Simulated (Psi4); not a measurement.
## Geometry relaxation, with input and output: CO2 (part 1 of 4)

The run: geometry relaxation of CO2, SMILES O=C=O. Method and program: PBE/def2-TZVP, RKS (Psi4 1.11).

The geometry comes from this level: GFN2-xTB.

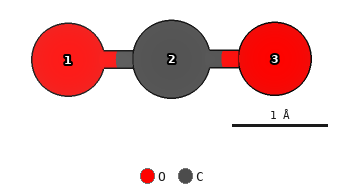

*The structure as given in the input (ball-and-stick view, seen at a tilt; atoms are numbered from 1 in the order of the input).*

Bond lengths as drawn: C–O 1.14 Å.

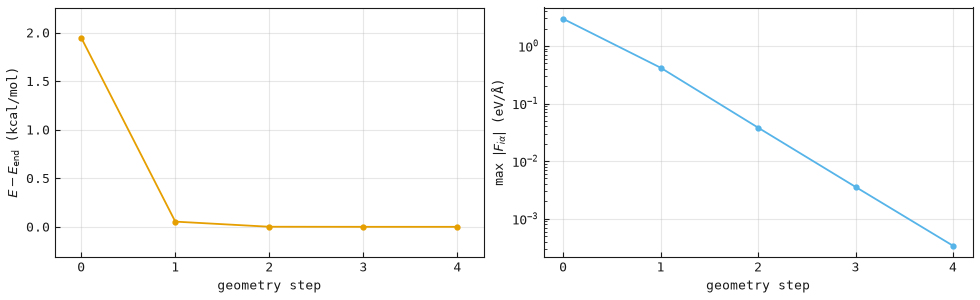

*Progress of the relaxation, step by step (steps are counted from 0).*

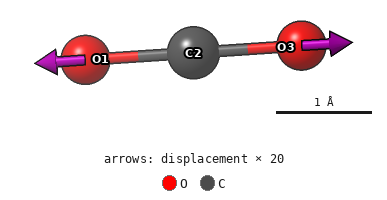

*The starting structure with the displacements as pink arrows, magnified 20 times (ball-and-stick view, seen at a tilt). The two geometries are laid on each other by the best rigid fit.*

After 4 geometry steps the energy has fallen by 1.95 kcal/mol. The largest force component goes from 2.9 to 0.00034 eV/Å. The largest moves after the best rigid fit, 0.027 Å, are those of O1 and O3. C stays in place. Among the contacts that change: C2–O3 1.144 → 1.171 Å. (Atoms are counted from 1 in the order of the input.)

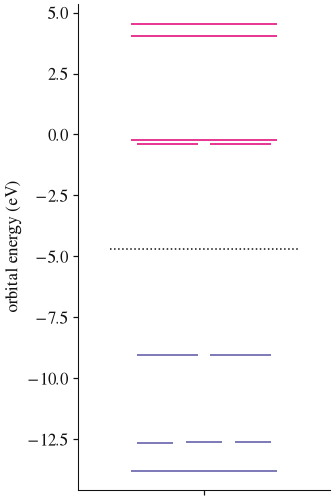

*Orbital energies near the frontier; the dotted line parts filled from empty levels, and levels within 0.02 eV of each other stand side by side.*

Highest filled −9.02 eV, lowest empty −0.41 eV, 8.61 eV apart.

The input that produced these results follows, with the program's output.

**The input (calc.dat)**
```
memory 1600 MB

molecule geom {
  0 1
  O      0.367370    -1.079490     0.087210
  C      0.000170     0.000090     0.000100
  O     -0.367540     1.079400    -0.087300
  symmetry c1
}

set {
  basis def2-TZVP
  reference rks
  puream true
  scf_type pk
  dft_radial_points 35
  dft_spherical_points 110
  g_convergence gau_tight
  geom_maxiter 50
}

e_tot, wfn = optimize("pbe", return_wfn=True)
```

Command:
```bash
psi4 calc.dat calc.out -n 1
```

**The program's output**
```
Psi4 1.11 release

gradient() will perform analytic gradient computation.

   => Loading Basis Set <=

    Name: DEF2-TZVP
    Role: ORBITAL
    Keyword: BASIS

         ---------------------------------------------------------
                                   SCF
                              RKS Reference
                        1 Threads,   1525 MiB Core
         ---------------------------------------------------------

  ==> Geometry <==

    Molecular point group: c1
    Full point group: Cs

    Geometry (in Angstrom), charge = 0, multiplicity = 1:

       Center              X                  Y                   Z               Mass
    ------------   -----------------  -----------------  -----------------  -----------------
         O            0.366328093586    -1.083357437011     0.000000000000    15.994914619570
         C            0.000213159160     0.000098525772     0.000000000000    12.000000000000
         O           -0.366488013784     1.083283519188    -0.000000000000    15.994914619570

  Running in c1 symmetry.

  Rotational constants: A = 18738734.72557  B =      0.40293  C =      0.40293 [cm^-1]
  Rotational constants: A = 561773134318.80249  B =  12079.56474  C =  12079.56448 [MHz]
  Nuclear repulsion =   59.228958234147981

  Charge       = 0
  Multiplicity = 1
  Electrons    = 22
  Nalpha       = 11
  Nbeta        = 11

  ==> Algorithm <==

  SCF Algorithm Type is PK.
  DIIS enabled.
  MOM disabled.
  Fractional occupation disabled.
  Guess Type is SAD.
  Energy threshold   = 1.00e-08
  Density threshold  = 1.00e-08
  Integral threshold = 1.00e-12

  ==> Primary Basis <==

  Basis Set: DEF2-TZVP
    Blend: DEF2-TZVP
    Number of shells: 33
    Number of basis functions: 93
    Number of Cartesian functions: 108
    Spherical Harmonics?: true
    Max angular momentum: 3

  ==> DFT Potential <==

   => LibXC <=

    Version 7.1.2

   => Composite Functional: PBE <=

    PBE GGA Exchange-Correlation Functional

    Deriv               =              1
    GGA                 =           TRUE
    Meta                =          FALSE

    Exchange Hybrid     =          FALSE
    MP2 Hybrid          =          FALSE

   => Exchange Functionals <=

    1.0000     XC_GGA_X_PBE

   => Correlation Functionals <=

    1.0000     XC_GGA_C_PBE

   => LibXC Density Thresholds  <==

    XC_GGA_C_PBE:  1.00E-12
    XC_GGA_X_PBE:  1.00E-15

   => Molecular Quadrature <=

    Radial Scheme          =       TREUTLER
    Pruning Scheme         =           NONE
    Nuclear Scheme         =       TREUTLER

    Blocking Scheme        =         OCTREE
    BS radius alpha        =              1
    Pruning alpha          =              1
    Radial Points          =             35
    Spherical Points       =            110
    Total Points           =          11352
    Total Blocks           =            121
    Max Points             =            241
    Max Functions          =             91
    Weights Tolerance      =       1.00E-15

  ==> Integral Setup <==

  Using in-core PK algorithm.
   Calculation information:
      Number of atoms:                   3
      Number of AO shells:              33
      Number of primitives:             60
      Number of atomic orbitals:       108
      Number of basis functions:        93

      Integral cutoff                 1.00e-12
      Number of threads:                 1

  Performing in-core PK
  Using 19110012 doubles for integral storage.
  We computed 150486 shell quartets total.
  Whereas there are 157641 unique shell quartets.

  ==> DiskJK: Disk-Based J/K Matrices <==

    J tasked:                  Yes
    K tasked:                   No
    wK tasked:                  No
    Memory [MiB]:             1115
    Schwarz Cutoff:          1E-12

  Cached 100.0% of DFT collocation blocks in 0.028 [GiB].

  Minimum eigenvalue in the overlap matrix is 4.2768168050E-04.
  Reciprocal condition number of the overlap matrix is 7.8840456245E-05.
    Using symmetric orthogonalization.

  ==> Pre-Iterations <==

  SCF Guess: Superposition of Atomic Densities via on-the-fly atomic UHF (no occupation information).

   -------------------------
    Irrep   Nso     Nmo
   -------------------------
     A         93      93
   -------------------------
    Total      93      93
   -------------------------

  ==> Iterations <==

                        Total Energy        Delta E     RMS |[F,P]|

   @RKS iter SAD:  -188.16082544873458   -1.88161e+02   0.00000e+00
   @RKS iter   1:  -188.30300288514590   -1.42177e-01   7.79432e-03 ADIIS/DIIS
   @RKS iter   2:  -188.03105089249428    2.71952e-01   1.22240e-02 ADIIS/DIIS
   @RKS iter   3:  -188.45989949919451   -4.28849e-01   2.16775e-03 ADIIS/DIIS
   @RKS iter   4:  -188.47594420327943   -1.60447e-02   2.50749e-04 ADIIS/DIIS
   @RKS iter   5:  -188.47617358347949   -2.29380e-04   1.50590e-05 DIIS
   @RKS iter   6:  -188.47617398221107   -3.98732e-07   8.46433e-06 DIIS
   @RKS iter   7:  -188.47617408027111   -9.80600e-08   6.35900e-06 DIIS
   @RKS iter   8:  -188.47617420830491   -1.28034e-07   1.57607e-07 DIIS
   @RKS iter   9:  -188.47617420840317   -9.82538e-11   7.90262e-09 DIIS
  Energy and wave function converged.

  ==> Post-Iterations <==

   Electrons on quadrature grid:
      Ntotal   =   22.0000106431 ; deviation = 1.064e-05

    Orbital Energies [Eh]
    ---------------------

    Doubly Occupied:

       1A    -18.824926     2A    -18.824911     3A    -10.047065
       4A     -1.078253     5A     -1.041705     6A     -0.500846
       7A     -0.472849     8A     -0.472849     9A     -0.464011
      10A     -0.332061    11A     -0.332061

    Virtual:

      12A     -0.000664    13A      0.003518    14A      0.003521
      15A      0.149610    16A      0.164990    17A      0.164990
      18A      0.265977    19A      0.332376    20A      0.394331
      21A      0.397659    22A      0.397660    23A      0.549616
      24A      0.549638    25A      0.563501    26A      0.563501
      27A      0.682097    28A      0.780733    29A      0.908317
      30A      0.932900    31A      0.932902    32A      1.244078
      33A      1.244270    34A      1.244280    35A      1.292552
      36A      1.318014    37A      1.318044    38A      1.598158
      39A      1.598185    40A      1.616093    41A      1.840679
      42A      1.840679    43A      1.924070    44A      1.924070
      45A      2.166379    46A      2.371153    47A      2.507429
      48A      2.507429    49A      2.590116    50A      2.590117
      51A      2.656626    52A      2.656626    53A      2.747415
      54A      2.748132    55A      2.802650    56A      2.841299
      57A      2.841340    58A      2.948902    59A      3.236393
      60A      3.286926    61A      3.286927    62A      3.572936
      63A      3.722029    64A      3.722030    65A      4.675513
      66A      4.800136    67A      4.943590    68A      4.943590
      69A      5.020522    70A      5.020522    71A      5.082060
      72A      5.082381    73A      5.706121    74A      5.707399
      75A      5.953727    76A      6.070528    77A      6.070529
      78A      6.142657    79A      6.144996    80A      6.162231
      81A      6.162660    82A      6.257444    83A      6.257444
      84A      6.612786    85A      6.612788    86A      6.758934
      87A      6.898073    88A      6.898073    89A      7.297566
      90A      7.481617    91A     23.861534    92A     43.539573
      93A     43.657478

    Final Occupation by Irrep:
              A
    DOCC [    11 ]
    NA   [    11 ]
    NB   [    11 ]

  @RKS Final Energy:  -188.47617420840317

   => Energetics <=

    Nuclear Repulsion Energy =             59.2289582341479814
    One-Electron Energy =                -374.6177217134573425
    Two-Electron Energy =                 149.3227988061328233
    DFT Exchange-Correlation Energy =     -22.4102095352266169
    Empirical Dispersion Energy =           0.0000000000000000
    VV10 Nonlocal Energy =                  0.0000000000000000
    Total Energy =                       -188.4761742084031653

Computation Completed

Properties will be evaluated at   0.000000,   0.000000,   0.000000 [a0]

Properties computed using the SCF density matrix

 Multipole Moments:

 ------------------------------------------------------------------------------------
     Multipole            Electronic (a.u.)      Nuclear  (a.u.)        Total (a.u.)
 ------------------------------------------------------------------------------------

 L = 1.  Multiply by 2.5417464519 to convert [e a0] to [Debye]
 Dipole X            :          0.0002264           -0.0000008            0.0002256
 Dipole Y            :          0.0002308           -0.0000004            0.0002305
 Dipole Z            :          0.0000000           -0.0000000            0.0000000
 Magnitude           :                                                    0.0003225

 ------------------------------------------------------------------------------------

	total time  =          1 seconds =       0.02 minutes

         ------------------------------------------------------------
                                   SCF GRAD
         ------------------------------------------------------------

  ==> Geometry <==

    Molecular point group: c1
    Full point group: Cs

    Geometry (in Angstrom), charge = 0, multiplicity = 1:

       Center              X                  Y                   Z               Mass
    ------------   -----------------  -----------------  -----------------  -----------------
         O            0.366328093586    -1.083357437011     0.000000000000    15.994914619570
         C            0.000213159160     0.000098525772     0.000000000000    12.000000000000
         O           -0.366488013784     1.083283519188    -0.000000000000    15.994914619570

  Nuclear repulsion =   59.228958234147981

  ==> Basis Set <==

  Basis Set: DEF2-TZVP
    Blend: DEF2-TZVP
    Number of shells: 33
    Number of basis functions: 93
    Number of Cartesian functions: 108
    Spherical Harmonics?: true
    Max angular momentum: 3

  ==> DirectJKGrad: Integral-Direct SCF Gradients <==

    Gradient:                    1
    J tasked:                  Yes
    K tasked:                   No
    wK tasked:                  No
    Integrals threads:           1
    Schwarz Cutoff:          1E-12

   => Molecular Quadrature <=

    Radial Scheme          =       TREUTLER
    Pruning Scheme         =           NONE
    Nuclear Scheme         =       TREUTLER

    Blocking Scheme        =         OCTREE
    BS radius alpha        =              1
    Pruning alpha          =              1
    Radial Points          =             35
    Spherical Points       =            110
    Total Points           =          11352
    Total Blocks           =            121
    Max Points             =            241
    Max Functions          =             91
    Weights Tolerance      =       1.00E-15

  -Total Gradient:
     Atom            X                  Y                   Z
    ------   -----------------  -----------------  -----------------
       1       -0.019431162209     0.057350696268    -0.000000000000
       2        0.000010033325     0.000158116494     0.000000000000
       3        0.019417830822    -0.057509946324     0.000000000000

	total time  =          3 seconds =       0.05 minutes

    			-----------------------------------------

    			 OPTKING 3.0: for geometry optimizations

    			        with contributions from

    			-----------------------------------------

	                            ===> Fragment 1 <==

	 Z (Atomic Numbers)          Masses                          Geom
	       8.000000            15.994915          0.69225977 -2.04724885  0.00000000
	       6.000000            12.000000          0.00040281  0.00018619  0.00000000
	       8.000000            15.994915         -0.69256197  2.04710917 -0.00000000

	 - Coordinate -           - BOHR/RAD -       - ANG/DEG -
	 R(1,2)           =         2.161170           1.143642
	 R(2,3)           =         2.161040           1.143573
	 L(1,2,3)         =         3.141031         179.967828
	 l(1,2,3)         =         3.141593         180.000000

	        --- Internal Coordinate Step in ANG or DEG, aJ/ANG or AJ/DEG ---
	-------------------------------------------------------------------------------
	           Coordinate      Previous         Force          Change          New
	           ----------      --------        ------          ------        ------
	               R(1,2)       1.14364        0.49888        0.02295       1.16659
	               R(2,3)       1.14357        0.50009        0.02299       1.16657
	             L(1,2,3)     179.96783        0.00001        0.02313     179.99096
	             l(1,2,3)     180.00000        0.00000        0.00000     180.00000
	-------------------------------------------------------------------------------

	                                 ==> Convergence Check <==

	Measures of convergence in internal coordinates in au.

	Criteria marked as inactive (o), active & met (*), and active & unmet ( ).

	----------------------------------------------------------------------------------------------~
	   Step    Total Energy     Delta E     Max Force     RMS Force      Max Disp      RMS Disp   ~
	----------------------------------------------------------------------------------------------~
	  Convergence Criteria              o    1.50e-05 *    1.00e-05 *    6.00e-05 *    4.00e-05 *~
	----------------------------------------------------------------------------------------------~
	     1    -188.47617421   -1.88e+02 o    6.07e-02      4.29e-02      4.34e-02      3.07e-02    ~
	----------------------------------------------------------------------------------------------

Next Geometry in Ang
	Fragment 1 (Ang)

	    O   0.3737570210  -1.1050834952   0.0000000000
	    C   0.0000735661   0.0000346924  -0.0000000000
	    O  -0.3737773481   1.1050734108   0.0000000000

    Structure for next step:
    Molecular point group: c1
    Full point group: C1v

    Geometry (in Angstrom), charge = 0, multiplicity = 1:

    O            0.000066936517    -0.000000000000    -1.166579261672
    C            0.000066936517     0.000000000000     0.000007868734
    O           -0.000117154866    -0.000000000000     1.166573358245

gradient() will perform analytic gradient computation.

  ==> Geometry <==

    Molecular point group: c1
    Full point group: C1v

    Geometry (in Angstrom), charge = 0, multiplicity = 1:

       Center              X                  Y                   Z               Mass
    ------------   -----------------  -----------------  -----------------  -----------------
         O            0.000066936517    -0.000000000000    -1.166579261672    15.994914619570
         C            0.000066936517     0.000000000000     0.000007868734    12.000000000000
         O           -0.000117154866    -0.000000000000     1.166573358245    15.994914619570

  Running in c1 symmetry.

  Rotational constants: A = 228003031.70960  B =      0.38722  C =      0.38722 [cm^-1]
  Rotational constants: A = 6835358930767.39453  B =  11608.57654  C =  11608.57652 [MHz]
  Nuclear repulsion =   58.062796255098434

  Charge       = 0
  Multiplicity = 1
  Electrons    = 22
  Nalpha       = 11
  Nbeta        = 11

  ==> Algorithm <==

  SCF Algorithm Type is PK.
  DIIS enabled.
  MOM disabled.
  Fractional occupation disabled.
  Guess Type is READ.
  Energy threshold   = 1.00e-08
  Density threshold  = 1.00e-08
  Integral threshold = 1.00e-12

   => Molecular Quadrature <=

    Radial Scheme          =       TREUTLER
    Pruning Scheme         =           NONE
    Nuclear Scheme         =       TREUTLER

    Blocking Scheme        =         OCTREE
    BS radius alpha        =              1
    Pruning alpha          =              1
    Radial Points          =             35
    Spherical Points       =            110
    Total Points           =          11374
    Total Blocks           =            125
    Max Points             =            238
    Max Functions          =             92
    Weights Tolerance      =       1.00E-15

   => Loading Basis Set <=

    Name: DEF2-TZVP
    Role: ORBITAL
    Keyword: BASIS
```

Timing: the Psi4 run behind this (3 atoms in its input) needed 20 s of wall time on one thread of Intel Xeon 6975P-C (Granite Rapids). The host was shared with other jobs.
